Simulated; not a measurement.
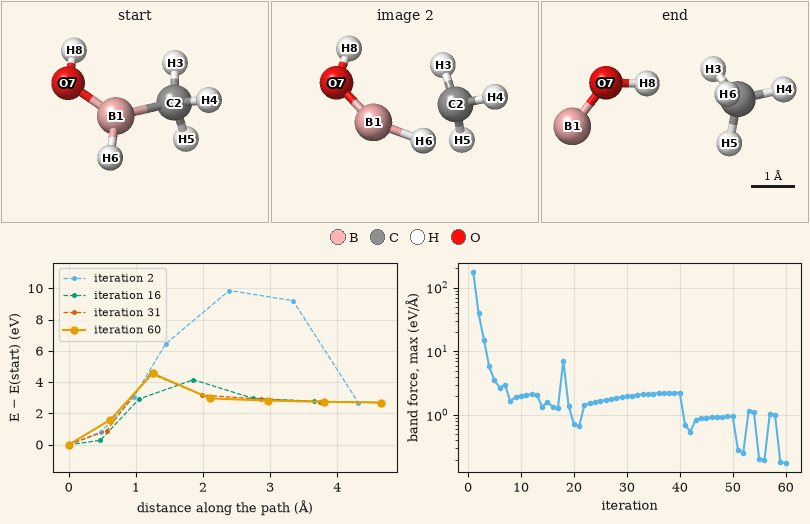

A nudged-elastic-band calculation for CH5BO. Images are numbered from 0 (start) to 6 (end). The plot follows the band through its iterations. Style: ball-and-stick. Shown at a tilt.

Method: RKS PBE0-D4/def2-SVP. Run with 5 movable images; climbing image; force threshold 0.05 eV/Å; iteration limit 60; optimiser L-BFGS; starting path through a guess of the saddle point.

Judge this run.

The result isn't final. The band hadn't converged when the run stopped after 60 iterations. The largest component of the band force went from 170 to 0.18 eV/Å. The barrier read from it is provisional, though the highest image hardly moved in the last two iterations. The first iteration put the highest image at 36.53 eV. Forward barrier 4.56 eV, backward barrier 1.86 eV, with image 2 at the top; the reaction energy is +2.69 eV.

Cost: 5.9 min on 1 thread of Arm Neoverse V2 (shared host), peak memory 0.12 GiB.
